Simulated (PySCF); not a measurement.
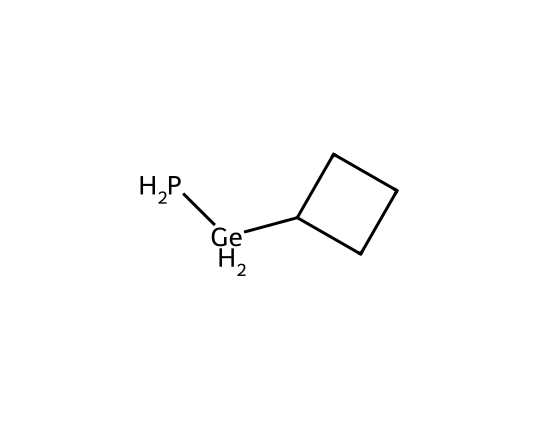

(Drawn from a calculation with PySCF.)

Write the SMILES.

[PH2][GeH2][CH]1CCC1

What is the molecular formula?

C4H11GeP.

An optimisation with PBE0-D3(BJ)/def2-SVP gave a structure of which point group?

C1. Other conformers may differ.

The PBE0-D3(BJ)/def2-SVP geometry optimisation behind this (17 atoms in its input) needed 74 s of wall time on one thread (processor not recorded).
